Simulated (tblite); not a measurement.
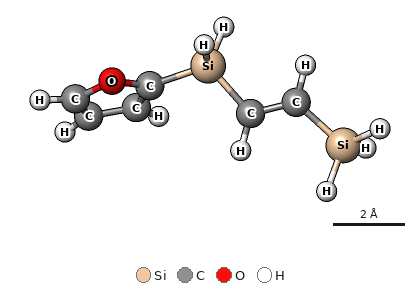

*The input geometry (ball-and-stick view, seen at an oblique angle).*

Bond lengths as drawn: C–C 1.35 to 1.39 Å, C–H 1.08 to 1.10 Å, C–O 1.32 to 1.33 Å, C–Si 1.82 to 1.83 Å and H–Si 1.47 to 1.50 Å.

**Geometry relaxation, with input and output: C$_{6}$H$_{10}$OSi$_{2}$ (part 1 of 2)**

C$_{6}$H$_{10}$OSi$_{2}$, computed with GFN2-xTB geometry optimisation, gas phase (tblite 0.8.0).

It belongs to a series of runs on one base structure; here: constitutional isomer.

### Log
```
step      E/eV     max force
  0    -691.03004    1.963
  1    -691.19043    1.171
  2    -691.22291    0.671
  3    -691.24742    0.378
  4    -691.26614    0.346
  5    -691.28143    0.258
  6    -691.28941    0.227
  7    -691.29370    0.238
  8    -691.29728    0.212
  9    -691.30144    0.143
 10    -691.30538    0.151
 11    -691.30841    0.133
 12    -691.31109    0.187
 13    -691.31395    0.183
 14    -691.31695    0.155
 15    -691.31961    0.156
 16    -691.32165    0.117
 17    -691.32335    0.115
 18    -691.32460    0.076
 19    -691.32526    0.051
 20    -691.32562    0.041
 21    -691.32592    0.045
 22    -691.32628    0.052
 23    -691.32672    0.052
 24    -691.32718    0.055
 25    -691.32757    0.044
 26    -691.32788    0.042
 27    -691.32815    0.041
 28    -691.32844    0.054
 29    -691.32880    0.059
 30    -691.32924    0.063
 31    -691.32970    0.085
 32    -691.33013    0.080
 33    -691.33046    0.052
 34    -691.33067    0.029
 35    -691.33079    0.031
 36    -691.33090    0.034
 37    -691.33102    0.034
 38    -691.33118    0.030
 39    -691.33135    0.030
 40    -691.33148    0.023
 41    -691.33158    0.022
 42    -691.33168    0.025
 43    -691.33183    0.029
 44    -691.33199    0.035
 45    -691.33213    0.028
 46    -691.33226    0.027
 47    -691.33241    0.032
 48    -691.33264    0.044
 49    -691.33295    0.058
 50    -691.33326    0.054
 51    -691.33353    0.035
 52    -691.33379    0.039
 53    -691.33411    0.052
 54    -691.33449    0.057
 55    -691.33486    0.045
 56    -691.33522    0.058
 57    -691.33564    0.064
 58    -691.33622    0.070
 59    -691.33696    0.091
 60    -691.33767    0.073
 61    -691.33816    0.051
 62    -691.33858    0.051
 63    -691.33892    0.052
 64    -691.33915    0.061
 65    -691.33942    0.048
 66    -691.33976    0.038
 67    -691.34007    0.042
 68    -691.34051    0.050
 69    -691.34090    0.049
 70    -691.34112    0.030
 71    -691.34122    0.022
 72    -691.34131    0.022
 73    -691.34140    0.027
 74    -691.34148    0.028
 75    -691.34155    0.018
 76    -691.34160    0.012
 77    -691.34164    0.014
 78    -691.34168    0.017
 79    -691.34174    0.018
 80    -691.34182    0.025
 81    -691.34192    0.027
 82    -691.34203    0.025
 83    -691.34214    0.024
 84    -691.34225    0.026
 85    -691.34237    0.026
 86    -691.34253    0.031
 87    -691.34274    0.036
 88    -691.34296    0.036
 89    -691.34312    0.031
 90    -691.34320    0.018
 91    -691.34325    0.016
 92    -691.34330    0.016
 93    -691.34338    0.023
 94    -691.34345    0.023
 95    -691.34350    0.016
 96    -691.34354    0.017
 97    -691.34357    0.016
 98    -691.34360    0.016
 99    -691.34364    0.013
100    -691.34366    0.011
101    -691.34368    0.010
102    -691.34369    0.014
103    -691.34371    0.012
104    -691.34374    0.019
105    -691.34379    0.024
106    -691.34387    0.025
107    -691.34398    0.030
108    -691.34408    0.025
109    -691.34414    0.016
110    -691.34418    0.015
111    -691.34422    0.020
112    -691.34431    0.034
113    -691.34446    0.042
114    -691.34465    0.034
115    -691.34484    0.034
116    -691.34506    0.039
117    -691.34539    0.063
118    -691.34567    0.086
119    -691.34644    0.084
120    -691.34714    0.053
121    -691.34760    0.036
122    -691.34774    0.040
123    -691.34801    0.046
124    -691.34850    0.066
125    -691.34879    0.043
126    -691.34898    0.039
127    -691.34911    0.027
128    -691.34923    0.027
129    -691.34939    0.028
130    -691.34953    0.029
131    -691.34967    0.021
132    -691.34976    0.027
133    -691.34985    0.023
134    -691.34993    0.029
135    -691.35005    0.021
136    -691.35016    0.021
137    -691.35028    0.023
138    -691.35038    0.027
139    -691.35047    0.024
140    -691.35057    0.026
141    -691.35071    0.038
142    -691.35091    0.045
143    -691.35113    0.039
144    -691.35139    0.029
145    -691.35157    0.033
146    -691.35164    0.043
147    -691.35179    0.030
148    -691.35190    0.020
149    -691.35214    0.021
150    -691.35231    0.027
151    -691.35241    0.024
152    -691.35254    0.018
153    -691.35264    0.020
154    -691.35273    0.020
155    -691.35280    0.017
156    -691.35289    0.026
157    -691.35301    0.024
158    -691.35320    0.026
159    -691.35347    0.028
160    -691.35366    0.026
161    -691.35385    0.031
162    -691.35403    0.037
163    -691.35420    0.032
164    -691.35429    0.059
165    -691.35454    0.031
166    -691.35476    0.025
167    -691.35501    0.038
168    -691.35534    0.040
169    -691.35570    0.046
170    -691.35601    0.033
171    -691.35623    0.041
172    -691.35642    0.036
173    -691.35660    0.060
174    -691.35679    0.026
175    -691.35695    0.021
176    -691.35709    0.021
177    -691.35718    0.017
178    -691.35726    0.017
179    -691.35733    0.022
180    -691.35741    0.020
181    -691.35749    0.016
182    -691.35755    0.013
183    -691.35759    0.009
```

### Trajectory as extended XYZ (Å, eV, eV/Å), 12 of the 184 frames kept, from step=0 to step=183
```
19
Properties=species:S:1:pos:R:3:forces:R:3 step=0 energy=-691.03004
Si   -3.9374   -0.0574   -0.8037   -1.8380  -0.0870  -0.6300
C    -2.5071   -0.1176    0.3208    1.2990   0.0900   0.5340
C    -1.2559    0.2180   -0.0453   -1.4310  -0.0770  -0.7890
Si    0.0517    0.0966    1.2150    0.5210  -0.2000   1.8820
C     1.7183    0.3125    0.4840    0.4580  -0.6530  -1.0060
C     2.3291   -0.4003   -0.5297   -0.8760  -0.8880  -0.2690
C     3.5760    0.1627   -0.7293    0.9440   0.8460   0.3090
C     3.6607    1.2023    0.1820    0.8260  -0.8710  -1.2900
O     2.5486    1.2715    0.8843    0.0350   0.9850   0.9280
H    -3.7523    0.9464   -1.8565    0.0510  -0.1090  -0.0110
H    -4.2016   -1.4085   -1.3650    0.1040   0.3220   0.0500
H    -5.1415    0.3285   -0.0019    0.3500  -0.1050  -0.2630
H    -2.6786   -0.4532    1.3506    0.1860   0.1210  -0.3900
H    -1.0726    0.5604   -1.0748   -0.1240  -0.1770   0.5200
H    -0.1416    1.1253    2.2664    0.0470  -0.1180  -0.1840
H    -0.0051   -1.2341    1.8988   -0.0050   0.2970  -0.2150
H     1.9223   -1.2551   -1.0725    0.0970   0.4980   0.3770
H     4.3605   -0.1071   -1.4136   -0.2000  -0.0720   0.0110
H     4.5165    1.8488    0.2828   -0.4460   0.1990   0.4370
19
Properties=species:S:1:pos:R:3:forces:R:3 step=17 energy=-691.32335
Si   -4.0342   -0.0557   -0.8380   -0.0620   0.0000  -0.0670
C    -2.5538   -0.1225    0.3188   -0.0040  -0.0100  -0.0010
C    -1.2934    0.1989    0.0342   -0.0160  -0.0010   0.0070
Si    0.0985    0.1018    1.2996    0.0290  -0.0330   0.0840
C     1.7566    0.2919    0.4514   -0.0180  -0.0070  -0.0030
C     2.3628   -0.4125   -0.5540    0.0220   0.0170  -0.0100
C     3.6327    0.1707   -0.7528    0.0160   0.0040  -0.0090
C     3.7158    1.1905    0.1462   -0.0220  -0.0180   0.0010
O     2.5952    1.2692    0.8766   -0.0210  -0.0360  -0.0510
H    -3.8071    0.9056   -1.9165    0.0360   0.0270  -0.0080
H    -4.2695   -1.3787   -1.4234    0.0180  -0.0300   0.0100
H    -5.2150    0.3339   -0.0622    0.0130   0.0170   0.0040
H    -2.7558   -0.4709    1.3237   -0.0340  -0.0350   0.0920
H    -1.0610    0.5452   -0.9636   -0.0070   0.0500  -0.1030
H    -0.0409    1.1609    2.3032    0.0260   0.0230  -0.0010
H     0.0447   -1.2162    1.9503    0.0140  -0.0050   0.0280
H     1.9509   -1.2464   -1.0870   -0.0200   0.0250   0.0260
H     4.3739   -0.1312   -1.4639    0.0370   0.0260  -0.0040
H     4.4897    1.9050    0.3499   -0.0060  -0.0140   0.0040
19
Properties=species:S:1:pos:R:3:forces:R:3 step=33 energy=-691.33046
Si   -4.0278   -0.0530   -0.8508    0.0070  -0.0050   0.0060
C    -2.5732   -0.1390    0.3416    0.0200  -0.0110  -0.0080
C    -1.3137    0.1947    0.0636    0.0100   0.0130   0.0190
Si    0.1012    0.0970    1.3088   -0.0290  -0.0070   0.0420
C     1.7423    0.2759    0.4254   -0.0210  -0.0070   0.0240
C     2.3612   -0.4159   -0.5805   -0.0070  -0.0010   0.0130
C     3.6304    0.1748   -0.7620    0.0050  -0.0030  -0.0130
C     3.6993    1.1854    0.1478    0.0030   0.0070  -0.0120
O     2.5720    1.2533    0.8656    0.0010  -0.0110  -0.0070
H    -3.7424    0.9002   -1.9252    0.0040  -0.0130   0.0090
H    -4.2509   -1.3866   -1.4199   -0.0170   0.0120   0.0000
H    -5.2147    0.3688   -0.1009    0.0040   0.0000  -0.0240
H    -2.7851   -0.5124    1.3380    0.0040  -0.0040   0.0050
H    -1.0929    0.5688   -0.9306   -0.0040   0.0040  -0.0030
H     0.0176    1.1889    2.2863   -0.0110  -0.0100  -0.0130
H     0.0620   -1.2008    2.0024   -0.0080   0.0170  -0.0090
H     1.9547   -1.2483   -1.1185   -0.0110   0.0070  -0.0090
H     4.3829   -0.1122   -1.4668    0.0290   0.0020  -0.0180
H     4.4674    1.8999    0.3683    0.0220   0.0090  -0.0020
19
Properties=species:S:1:pos:R:3:forces:R:3 step=50 energy=-691.33326
Si   -4.0094   -0.0629   -0.8585    0.0090  -0.0030   0.0070
C    -2.5684   -0.1707    0.3491    0.0010   0.0220   0.0060
C    -1.3162    0.2030    0.0883    0.0100  -0.0190  -0.0040
Si    0.1008    0.1027    1.3298   -0.0070   0.0080   0.0190
C     1.7427    0.2687    0.4402    0.0090  -0.0040   0.0040
C     2.3447   -0.4090   -0.5858    0.0070  -0.0150  -0.0110
C     3.6130    0.1796   -0.7818    0.0070   0.0170   0.0070
C     3.6998    1.1767    0.1412   -0.0210   0.0330   0.0030
O     2.5846    1.2368    0.8790   -0.0090   0.0180   0.0140
H    -3.6534    0.8665   -1.9316   -0.0180  -0.0030  -0.0210
H    -4.2796   -1.3917   -1.4168    0.0040   0.0010   0.0010
H    -5.2041    0.4098   -0.1526    0.0230   0.0060   0.0000
H    -2.7793   -0.5712    1.3350    0.0020  -0.0210  -0.0100
H    -1.1022    0.6086   -0.8951    0.0020   0.0030  -0.0010
H     0.0180    1.2067    2.2910    0.0030   0.0190   0.0140
H     0.0431   -1.1821    2.0427    0.0110  -0.0070  -0.0110
H     1.9302   -1.2305   -1.1322   -0.0410  -0.0290  -0.0190
H     4.3564   -0.0943   -1.5023   -0.0080  -0.0140  -0.0090
H     4.4696    1.8927    0.3530    0.0160  -0.0120   0.0100
19
Properties=species:S:1:pos:R:3:forces:R:3 step=67 energy=-691.34007
Si   -3.9395   -0.0853   -0.9040   -0.0190  -0.0090   0.0000
C    -2.5262   -0.2529    0.3288    0.0170   0.0320  -0.0020
C    -1.2942    0.2228    0.1492   -0.0270  -0.0100  -0.0070
Si    0.1033    0.1310    1.4125   -0.0080  -0.0030   0.0040
C     1.7299    0.2776    0.4933    0.0230   0.0110   0.0170
C     2.2590   -0.3745   -0.5877    0.0000   0.0050   0.0080
C     3.5277    0.1953   -0.8306    0.0100   0.0120  -0.0030
C     3.6893    1.1547    0.1225   -0.0280  -0.0040   0.0030
O     2.6161    1.2096    0.9224    0.0070   0.0260   0.0080
H    -3.5032    0.7403   -2.0316    0.0010  -0.0090  -0.0020
H    -4.3331   -1.4146   -1.3831    0.0010   0.0130   0.0140
H    -5.0819    0.5516   -0.2387    0.0220  -0.0230  -0.0060
H    -2.7435   -0.7637    1.2617    0.0150   0.0120  -0.0230
H    -1.0819    0.7302   -0.7869   -0.0050   0.0050   0.0150
H     0.0244    1.2593    2.3471    0.0030  -0.0160   0.0120
H     0.0430   -1.1485    2.1334    0.0040   0.0120   0.0110
H     1.7907   -1.1692   -1.1313   -0.0080  -0.0040  -0.0410
H     4.2183   -0.0624   -1.6070    0.0230  -0.0230  -0.0050
H     4.4922    1.8387    0.3225   -0.0310  -0.0270  -0.0030
19
Properties=species:S:1:pos:R:3:forces:R:3 step=83 energy=-691.34214
Si   -3.9108   -0.0996   -0.9240   -0.0040  -0.0220   0.0100
C    -2.5055   -0.2687    0.3167   -0.0080   0.0040   0.0040
C    -1.2878    0.2518    0.1756   -0.0060   0.0140   0.0040
Si    0.1032    0.1477    1.4451   -0.0150  -0.0070  -0.0070
C     1.7169    0.2846    0.5021    0.0100  -0.0030   0.0030
C     2.2191   -0.3558   -0.5995    0.0140   0.0060  -0.0020
C     3.4950    0.1963   -0.8487    0.0040   0.0070   0.0020
C     3.6837    1.1352    0.1197   -0.0020   0.0100  -0.0040
O     2.6233    1.1946    0.9350    0.0120   0.0010   0.0040
H    -3.4463    0.6669   -2.0803   -0.0050   0.0070  -0.0090
H    -4.3498   -1.4313   -1.3488    0.0050  -0.0160  -0.0070
H    -5.0341    0.5861   -0.2789   -0.0010   0.0130   0.0000
H    -2.7173   -0.8265    1.2228    0.0060   0.0030   0.0060
H    -1.0803    0.8061   -0.7345    0.0020   0.0070   0.0040
H     0.0376    1.2652    2.3939    0.0040  -0.0010  -0.0150
H     0.0394   -1.1285    2.1703    0.0010  -0.0080  -0.0030
H     1.7299   -1.1281   -1.1585   -0.0030   0.0100   0.0000
H     4.1760   -0.0608   -1.6349   -0.0140  -0.0120   0.0080
H     4.4979    1.8045    0.3196    0.0010  -0.0120   0.0010
```

Time and hardware: the GFN2-xTB geometry optimisation behind this (19 atoms in its input) needed 2.8 s (wall time) on one thread of Arm Neoverse N1, with a peak memory of 0.18 GiB. The host was shared with other jobs.
